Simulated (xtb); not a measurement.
# Geometry relaxation of Si2H2Cl3 (part 1 of 3)

Si2H2Cl3, multiplicity 2, computed with GFN2-xTB (xtb 6.7.1).

The geometry: force field.

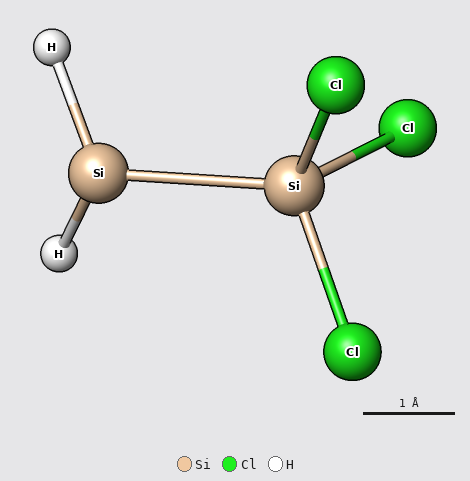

**Figure 1.** The input geometry (ball-and-stick view, seen at a tilt).

**Input (struc.sdf)**
```

     RDKit          3D

  7  6  0  0  0  0  0  0  0  0999 V2000
   -0.7826    0.9887    0.6627 Si  0  0  0  0  0  3  0  0  0  0  0  0
    0.3322   -0.7361   -0.1665 Si  0  0  0  0  0  4  0  0  0  0  0  0
    1.5843   -1.5319    1.1973 Cl  0  0  0  0  0  0  0  0  0  0  0  0
   -0.8004   -2.2632   -0.7512 Cl  0  0  0  0  0  0  0  0  0  0  0  0
    1.4811   -0.2802   -1.8114 Cl  0  0  0  0  0  0  0  0  0  0  0  0
   -1.8160    1.6091   -0.3188 H   0  0  0  0  0  0  0  0  0  0  0  0
    0.0625    2.1457    1.1421 H   0  0  0  0  0  0  0  0  0  0  0  0
  2  1  1  0
  3  2  1  0
  4  2  1  0
  5  2  1  0
  6  1  1  0
  7  1  1  0
M  RAD  1   1   2
M  END
$$$$
```

**File detailed.inp**
```
$chrg 0
$spin 1
$end
```

Hardware: 1 thread of Arm Neoverse V1, 24 GiB of memory available, shared host.

Launched with:
```bash
xtb -I detailed.inp --ohess --json -P 1 -- struc.sdf | tee run.log
```

**The program's output**
```
* xtb version 6.7.1
   ID    Z sym.   atoms
    1   14 Si     1, 2
    2   17 Cl     3-5
    3    1 H      6, 7

           -------------------------------------------------
          |                Calculation Setup                |
           -------------------------------------------------

          program call               : xtb -I detailed.inp --ohess --json -P 1 -- struc.sdf
          coordinate file            : struc.sdf
          omp threads                :                     1

           -------------------------------------------------
          |                 G F N 2 - x T B                 |
           -------------------------------------------------

      * Hamiltonian:
        H0-scaling (s, p, d)           1.850000    2.230000    2.230000
        zeta-weighting                 0.500000
      * Dispersion:
        s8                             2.700000
        a1                             0.520000
        a2                             5.000000
        s9                             5.000000
      * Repulsion:
        kExp                           1.500000    1.000000
        rExp                           1.000000
      * Coulomb:
        alpha                          2.000000
        third order                    shell-resolved
        anisotropic                    true
        a3                             3.000000
        a5                             4.000000
        cn-shift                       1.200000
        cn-exp                         4.000000
        max-rad                        5.000000

          ...................................................
          :                      SETUP                      :
          :.................................................:
          :  # basis functions                  52          :
          :  # atomic orbitals                  47          :
          :  # shells                           17          :
          :  # electrons                        31          :
          :  max. iterations                   250          :
          :  Hamiltonian                  GFN2-xTB          :
          :  restarted?                      false          :
          :  GBSA solvation                  false          :
          :  PC potential                    false          :
          :  electronic temp.          300.0000000     K    :
          :  accuracy                    1.0000000          :
          :  -> integral cutoff          0.2500000E+02      :
          :  -> integral neglect         0.1000000E-07      :
          :  -> SCF convergence          0.1000000E-05 Eh   :
          :  -> wf. convergence          0.1000000E-03 e    :
          :  Broyden damping             0.4000000          :
          :  net charge                          0          :
          :  unpaired electrons                  1          :
          ...................................................

 iter      E             dE          RMSdq      gap      omega  full diag
   1    -18.1175826 -0.181176E+02  0.740E+00    2.57       0.0  T
   2    -18.1955143 -0.779317E-01  0.497E+00    2.10       1.0  T
   3    -18.2088516 -0.133373E-01  0.277E+00    2.40       1.0  T
   4    -18.2249197 -0.160681E-01  0.195E+00    2.10       1.0  T
   5    -18.2357500 -0.108303E-01  0.104E+00    2.18       1.0  T
   6    -18.2382914 -0.254146E-02  0.308E-01    2.24       1.0  T
   7    -18.2381744  0.117030E-03  0.195E-01    2.23       1.0  T
   8    -18.2383592 -0.184807E-03  0.935E-02    2.24       1.0  T
   9    -18.2383386  0.205610E-04  0.808E-02    2.24       1.0  T
  10    -18.2383693 -0.307067E-04  0.220E-02    2.25       1.7  T
  11    -18.2383708 -0.150194E-05  0.691E-03    2.25       5.5  T
  12    -18.2383709 -0.674941E-07  0.434E-03    2.25       8.7  T
  13    -18.2383710 -0.549676E-07  0.301E-03    2.25      12.6  T
  14    -18.2383710 -0.133804E-07  0.209E-03    2.25      18.0  T
  15    -18.2383710 -0.227589E-07  0.115E-03    2.25      32.8  T
  16    -18.2383710 -0.205585E-09  0.954E-04    2.25      39.6  T
  17    -18.2383710 -0.468056E-08  0.154E-04    2.25     246.0  T

   *** convergence criteria satisfied after 17 iterations ***

         #    Occupation            Energy/Eh            Energy/eV
      -------------------------------------------------------------
         1        2.0000           -1.0852187             -29.5303
       ...           ...                  ...                  ...
        10        2.0000           -0.4531555             -12.3310
        11        2.0000           -0.4460431             -12.1374
        12        2.0000           -0.4405437             -11.9878
        13        2.0000           -0.4403484             -11.9825
        14        2.0000           -0.4381563             -11.9228
        15        2.0000           -0.4126050             -11.2276
        16        1.0000           -0.3241824              -8.8215 (HOMO)
        17                         -0.2415279              -6.5723 (LUMO)
        18                         -0.2133536              -5.8056
        19                         -0.1970671              -5.3625
        20                         -0.1761611              -4.7936
        21                         -0.1682537              -4.5784
       ...                                ...                  ...
        47                          1.0350716              28.1657
      -------------------------------------------------------------
                  HL-Gap            0.0826545 Eh            2.2491 eV
             Fermi-level           -0.3256244 Eh           -8.8607 eV

 SCC (total)                   0 d,  0 h,  0 min,  0.012 sec
 SCC setup                      ...        0 min,  0.000 sec (  0.637%)
 Dispersion                     ...        0 min,  0.000 sec (  0.218%)
 classical contributions        ...        0 min,  0.000 sec (  0.054%)
 integral evaluation            ...        0 min,  0.001 sec ( 12.441%)
 iterations                     ...        0 min,  0.008 sec ( 64.706%)
 molecular gradient             ...        0 min,  0.002 sec ( 20.616%)
 printout                       ...        0 min,  0.000 sec (  1.225%)

         :::::::::::::::::::::::::::::::::::::::::::::::::::::
         ::                     SUMMARY                     ::
         :::::::::::::::::::::::::::::::::::::::::::::::::::::
         :: total energy             -18.192588558282 Eh    ::
         :: gradient norm              0.057065995349 Eh/a0 ::
         :: HOMO-LUMO gap              2.249144000942 eV    ::
         ::.................................................::
         :: SCC energy               -18.238360726005 Eh    ::
         :: -> isotropic ES            0.037795989978 Eh    ::
         :: -> anisotropic ES         -0.006895652901 Eh    ::
         :: -> anisotropic XC         -0.002419250685 Eh    ::
         :: -> dispersion             -0.008395564309 Eh    ::
         :: repulsion energy           0.045772167724 Eh    ::
         :: add. restraining           0.000000000000 Eh    ::
         :: total charge              -0.000000000000 e     ::
         :::::::::::::::::::::::::::::::::::::::::::::::::::::

      -----------------------------------------------------------
     |                   =====================                   |
     |                        A N C O P T                        |
     |                   =====================                   |
     |               Approximate Normal Coordinate               |
     |                Rational Function Optimizer                |
      -----------------------------------------------------------

          ...................................................
          :                      SETUP                      :
          :.................................................:
          :   optimization level            normal          :
          :   max. optcycles                   200          :
          :   ANC micro-cycles                  20          :
          :   degrees of freedom                15          :
          :.................................................:
          :   RF solver                   davidson          :
          :   write xtbopt.log                true          :
          :   linear?                        false          :
          :   energy convergence         0.5000000E-05 Eh   :
          :   grad. convergence          0.1000000E-02 Eh/α :
          :   maximum RF displ.          1.0000000          :
          :   Hlow (freq-cutoff)         0.1000000E-01      :
          :   Hmax (freq-cutoff)         5.0000000          :
          :   S6 in model hess.         20.0000000          :
          ...................................................

generating ANC from exact Hessian ...
Using Lindh-Hessian (1995)
 Shifting diagonal of input Hessian by    1.0146106439397739E-002
 Lowest  eigenvalues of input Hessian
    0.010000    0.000000    0.000000    0.000000    0.000000    0.000000
    0.000000    0.011124    0.011356    0.012184    0.012362    0.013008
    0.014766    0.015387    0.021610    0.103409    0.280579    0.350893
 Highest eigenvalues
    0.103409    0.280579    0.350893    0.386157    0.434781    0.443964

........................................................................
.............................. CYCLE    1 ..............................
........................................................................

 iter      E             dE          RMSdq      gap      omega  full diag
   1    -18.2383710 -0.182384E+02  0.155E-04    2.25       0.0  T
   2    -18.2383710 -0.162999E-10  0.108E-04    2.25     349.2  T
   3    -18.2383710 -0.812932E-10  0.511E-05    2.25     740.4  T
     SCC iter.                  ...        0 min,  0.002 sec
     gradient                   ...        0 min,  0.002 sec
 * total energy  :   -18.1925886 Eh     change       -0.7354828E-10 Eh
   gradient norm :     0.0570657 Eh/α   predicted     0.0000000E+00 (-100.00%)
   displ. norm   :     0.3210407 α      lambda       -0.1285431E-01
   maximum displ.:     0.1854205 α      in ANC's #10, #8, #12, ...

........................................................................
.............................. CYCLE    2 ..............................
........................................................................

 iter      E             dE          RMSdq      gap      omega  full diag
   1    -18.2342247 -0.182342E+02  0.100E+00    2.38       0.0  T
   2    -18.2345098 -0.285101E-03  0.722E-01    2.38       1.0  T
   3    -18.2343406  0.169156E-03  0.264E-01    2.36       1.0  T
   4    -18.2343530 -0.123767E-04  0.228E-01    2.40       1.0  T
   5    -18.2345988 -0.245821E-03  0.949E-02    2.38       1.0  T
   6    -18.2346070 -0.816259E-05  0.386E-02    2.38       1.0  T
   7    -18.2346097 -0.277116E-05  0.207E-02    2.38       1.8  T
   8    -18.2346108 -0.104399E-05  0.132E-02    2.38       2.9  T
   9    -18.2346113 -0.496703E-06  0.964E-03    2.39       3.9  T
  10    -18.2346116 -0.365361E-06  0.485E-03    2.39       7.8  T
  11    -18.2346117 -0.114794E-06  0.140E-03    2.39      27.1  T
  12    -18.2346118 -0.578619E-08  0.675E-04    2.39      56.0  T
  13    -18.2346118 -0.795215E-09  0.452E-04    2.39      83.6  T
     SCC iter.                  ...        0 min,  0.005 sec
     gradient                   ...        0 min,  0.002 sec
 * total energy  :   -18.1964941 Eh     change       -0.3905529E-02 Eh
   gradient norm :     0.0227000 Eh/α   predicted    -0.7089579E-02 (  81.53%)
   displ. norm   :     0.2471800 α      lambda       -0.3147615E-02
   maximum displ.:     0.1206658 α      in ANC's #2, #8, #3, ...

........................................................................
.............................. CYCLE    3 ..............................
........................................................................

 iter      E             dE          RMSdq      gap      omega  full diag
   1    -18.2415770 -0.182416E+02  0.454E-01    2.34       0.0  T
   2    -18.2417073 -0.130330E-03  0.357E-01    2.37       1.0  T
   3    -18.2417240 -0.167281E-04  0.219E-01    2.36       1.0  T
   4    -18.2416512  0.728254E-04  0.167E-01    2.38       1.0  T
   5    -18.2417753 -0.124116E-03  0.662E-02    2.36       1.0  T
   6    -18.2417790 -0.371834E-05  0.270E-02    2.36       1.4  T
   7    -18.2417799 -0.856745E-06  0.894E-03    2.36       4.2  T
   8    -18.2417800 -0.143089E-06  0.528E-03    2.36       7.2  T
   9    -18.2417801 -0.675899E-07  0.409E-03    2.36       9.2  T
  10    -18.2417802 -0.755486E-07  0.217E-03    2.36      17.4  T
  11    -18.2417802 -0.178493E-07  0.116E-03    2.36      32.7  T
  12    -18.2417802 -0.245917E-08  0.609E-04    2.36      62.0  T
  13    -18.2417802 -0.448711E-09  0.401E-04    2.36      94.3  T
     SCC iter.                  ...        0 min,  0.005 sec
     gradient                   ...        0 min,  0.002 sec
 * total energy  :   -18.1980701 Eh     change       -0.1575971E-02 Eh
   gradient norm :     0.0112791 Eh/α   predicted    -0.1669962E-02 (   5.96%)
   displ. norm   :     0.2453857 α      lambda       -0.1410177E-02
   maximum displ.:     0.1358650 α      in ANC's #2, #6, #8, ...

........................................................................
.............................. CYCLE    4 ..............................
........................................................................

 iter      E             dE          RMSdq      gap      omega  full diag
   1    -18.2438369 -0.182438E+02  0.702E-01    2.22       0.0  T
   2    -18.2438649 -0.279979E-04  0.486E-01    2.22       1.0  T
   3    -18.2438804 -0.155054E-04  0.929E-02    2.20       1.0  T
   4    -18.2438824 -0.204113E-05  0.574E-02    2.20       1.0  T
   5    -18.2438813  0.107589E-05  0.392E-02    2.20       1.0  T
   6    -18.2438845 -0.315107E-05  0.270E-02    2.21       1.4  T
   7    -18.2438851 -0.603673E-06  0.141E-02    2.21       2.7  T
   8    -18.2438855 -0.374125E-06  0.505E-03    2.21       7.5  T
   9    -18.2438855 -0.371827E-07  0.301E-03    2.21      12.6  T
  10    -18.2438855 -0.199047E-07  0.181E-03    2.21      20.8  T
  11    -18.2438855 -0.157259E-07  0.829E-04    2.21      45.6  T
  12    -18.2438855 -0.268433E-08  0.475E-04    2.21      79.5  T
     SCC iter.                  ...        0 min,  0.005 sec
     gradient                   ...        0 min,  0.002 sec
 * total energy  :   -18.1983070 Eh     change       -0.2368942E-03 Eh
   gradient norm :     0.0125621 Eh/α   predicted    -0.7475443E-03 ( 215.56%)
   displ. norm   :     0.0966273 α      lambda       -0.6478449E-03
   maximum displ.:     0.0671398 α      in ANC's #8, #10, #4, ...
```

Time and hardware: the xtb run behind this (7 atoms in its input) took 0.46 s of wall time on one thread of Arm Neoverse V1. The machine was shared, so the time is rough.
